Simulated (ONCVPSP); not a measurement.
**Pseudopotential generation, with input and output: Ac**

- system: actinium (Ac, Z = 89), core [Xe] 4f14 5d10 6s2, reference valence 6p6 6d1 7s2, valence charge 9.
- method: ONCV potential, PBE, fully relativistic, made with ONCVPSP 4.0.1

**Input**
```
# ATOM AND REFERENCE CONFIGURATION
# atsym  z   nc   nv     iexc    psfile
  Ac 89.00   14    3        4      upf
#
#   n    l    f
    1    0    2.00
    2    0    2.00
    2    1    6.00
    3    0    2.00
    3    1    6.00
    3    2   10.00
    4    0    2.00
    4    1    6.00
    4    2   10.00
    4    3   14.00
    5    0    2.00
    5    1    6.00
    5    2   10.00
    6    0    2.00
    6    1    6.00
    6    2    1.00
    7    0    2.00
#
# PSEUDOPOTENTIAL AND OPTIMIZATION
# lmax
    3
#
#   l,   rc,      ep,       ncon, nbas, qcut
    0    3.00    0.00    5    9    2.20
    1    1.85    0.00    4    9    3.70
    2    4.00    0.00    4    8    4.70
    3    4.30    0.18    5    9    3.00
#
# LOCAL POTENTIAL
# lloc, lpopt,  rc(5),   dvloc0
    4    5    1.55   -1.00
#
# VANDERBILT-KLEINMAN-BYLANDER PROJECTORs
# l, nproj, debl
    0    3    2.70
    1    2    1.90
    2    1    3.20
    3    3    2.00
#
# MODEL CORE CHARGE
# icmod, fcfact, rcfact
    3    3.00    1.45
#
# LOG DERIVATIVE ANALYSIS
# epsh1, epsh2, depsh
   -2.00    5.00    0.02
#
# OUTPUT GRID
# rlmax, drl
    6.00    0.01
#
# TEST CONFIGURATIONS
# ncnf
    4
# nvcnf
#   n    l    f
    3
    6    1    6.00
    6    2    1.00
    7    0    1.00
#
    3
    6    1    6.00
    6    2    1.00
    7    0    0.00
#
    3
    6    1    6.00
    6    2    0.00
    7    0    0.00
#
    3
    6    1    6.00
    6    2    1.00
    7    0    1.50
#
```

Hardware: 1 CPU thread, shared host.

Launched with:
```bash
oncvpspr.x < Ac.dat > Ac.out
```

**Output (extracts)**
```
ONCVPSP  (Optimized Norm-Conservinng Vanderbilt PSeudopotential)
relativistic version 4.0.1

#   n    l    f        energy (Ha)
    1    0    2.00    -3.9281740D+03
    2    0    2.00    -7.2436110D+02
    2    1    6.00    -5.7806105D+02    -6.9754903D+02
    3    0    2.00    -1.8058344D+02
    3    1    6.00    -1.4116292D+02    -1.6844841D+02
    3    2   10.00    -1.1615816D+02    -1.2178383D+02
    4    0    2.00    -4.4858044D+01
    4    1    6.00    -3.2466172D+01    -3.9455329D+01
    4    2   10.00    -2.2518461D+01    -2.3813348D+01
    4    3   14.00    -1.0854877D+01    -1.1180990D+01
    5    0    2.00    -9.6113634D+00
    5    1    6.00    -6.0143633D+00    -7.5812712D+00
    5    2   10.00    -2.8362028D+00    -3.0629136D+00
    6    0    2.00    -1.4827114D+00
    6    1    6.00    -6.7511904D-01    -9.2139573D-01
    6    2    1.00    -7.7215039D-02    -9.1062803D-02
    7    0    2.00    -1.4508672D-01

Reference configufation results
  iterations    24
  all-electron total energy (Ha)   -2.57860824D+04

Begin loop to  construct optimized pseudo wave functions
and semi-local pseudopoentials for all angular momenta

   Wellstate for l =  0  n = 10 kap= -1
     eigenvalue =   2.5549
     asymptotic potential =   3.0549
     half-point radius =  5.6623

   Wellstate for l =  0  n = 11 kap= -1
     eigenvalue =   5.2549
     asymptotic potential =   5.7549
     half-point radius =  4.9167

Calculating optimized projector #   1

 for l=   0

    Fraction of norm inside rc  0.159072
    Optimizing pswf for qcut=   2.20 a_B^-1,  ecut=   2.42 Ha

optimize: ERROR ps0norm > uunorm, code will stop
```

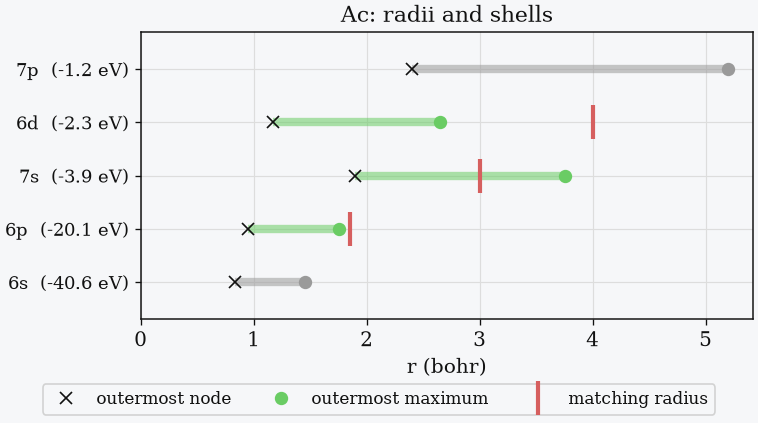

Outer shells of the all-electron reference atom: each bar runs from the outermost node (or the nucleus) to the outermost maximum of u(r); the tick is the radius chosen for the pseudo-wave. Shells without a tick have no pseudo-wave of their own. Levels, nodes and maxima are from ld1.x, scalar-relativistic.

- Radii against the shells: 6p: 1.85 bohr, outside the maximum; 7s: 3.00 bohr, between node and maximum; 6d: 4.00 bohr, outside the maximum.

**What the run reported**

```tsv
quantity	value
outcome	ended with an error
wall time	0.64 s
```

**Diagnosis**

The generator stopped with the message “optimize: ERROR ps0norm > uunorm, code will stop”. In words: the continuity conditions at rc already need more norm inside rc than the all-electron wave has, so norm conservation cannot be met. It was at work on the s channel when it stopped.
